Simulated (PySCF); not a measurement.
**Single-point calculation, with input and output: NoSF (charge −1)**

- system: NoSF (No(S)(F)-), charge −1
- method: RKS PBE0, No Stuttgart RSC 1997 with ECP60, S def2-SVP, F def2-SVP; non-relativistic Hamiltonian with a scalar-relativistic core potential; density fitting (PySCF 2.14.0)

It belongs to a series of runs on one base structure; here: finer grid at the relaxed geometry.

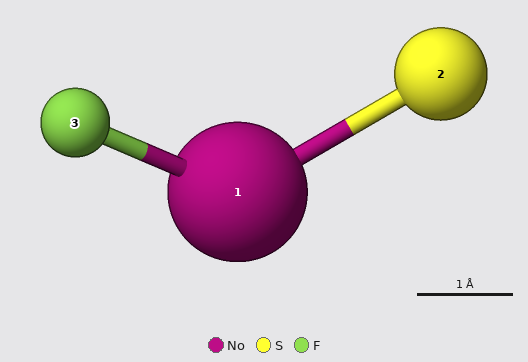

Fig. 1: The structure as given in the input (ball-and-stick view, seen at a tilt; atoms are numbered from 1 in the order of the input). Sticks mark near contacts. Bond lengths as drawn: F–No 2.12 Å and No–S 2.47 Å.

Input file
```python
mol = gto.M(atom='''
No    -0.14109     0.00000    -0.26931
S      2.03674     0.00000     0.90562
F     -1.97635     0.00000     0.79447''',
    basis={'No': 'Stuttgart RSC 1997', 'S': 'def2-SVP', 'F': 'def2-SVP'},
    ecp={'No': 'Stuttgart RSC 1997'},
    charge=-1, spin=0)
mf = dft.RKS(mol, xc='PBE0')
mf.grids.atom_grid = (75, 302)  # f atoms: at least (60, 302), unpruned
mf = mf.density_fit()  # No AutoAux, S def2-universal-JKFIT, F def2-universal-JKFIT
mf.conv_tol = 1e-09; mf.max_cycle = 55
mf.kernel(dm0)
```

The script is an equivalent of the set-up of the self-consistent field. The run itself was carried out by a driver, which started from the orbitals of the step before it where there was one and computed the further properties.

Command:
```bash
OMP_NUM_THREADS=2 python <driver script>
```

Output
```
init E= -1446.15004344747
  HOMO = -0.004393665162997  LUMO = 0.0528509847828583  gap/eV = 1.55771
cycle= 1 E= -1446.15004399811  delta_E= -5.51e-07  |g|= 0.000588  |ddm|= 0.00417
  HOMO = -0.0045751609883469  LUMO = 0.0528315037750505  gap/eV = 1.56211
cycle= 2 E= -1446.15004399903  delta_E= -9.14e-10  |g|= 0.000725  |ddm|= 0.00194
  HOMO = -0.00451883042975781  LUMO = 0.0528379268990172  gap/eV = 1.56076
cycle= 3 E= -1446.150044031  delta_E= -3.2e-08  |g|= 0.000445  |ddm|= 0.00132
  HOMO = -0.00452469066816572  LUMO = 0.0528412473254467  gap/eV = 1.56101
cycle= 4 E= -1446.15004404631  delta_E= -1.53e-08  |g|= 9.73e-05  |ddm|= 0.000284
  HOMO = -0.00453599401467553  LUMO = 0.0528421528341778  gap/eV = 1.56134
cycle= 5 E= -1446.15004404752  delta_E= -1.21e-09  |g|= 2.89e-05  |ddm|= 0.000155
  HOMO = -0.00453416422014047  LUMO = 0.0528443623756623  gap/eV = 1.56135
cycle= 6 E= -1446.15004404794  delta_E= -4.22e-10  |g|= 1.55e-05  |ddm|= 9.37e-05
  HOMO = -0.00453816384686243  LUMO = 0.0528453051331442  gap/eV = 1.56148
Extra cycle  E= -1446.15004404772  delta_E= 2.27e-10  |g|= 4.26e-05  |ddm|= 6.8e-05
converged SCF energy = -1446.15004404772
```

Key numbers

- outcome: converged
- total energy: −1446.150044 hartree
- HOMO: −0.12 eV
- LUMO: 1.44 eV
- largest force (length of the vector): 0.008 eV/Å
- hardware: 2 threads of Arm Neoverse V2, 24 GiB of memory available, shared host
- wall time: 20 s (CPU time 40 s)
- peak memory: 1 GiB
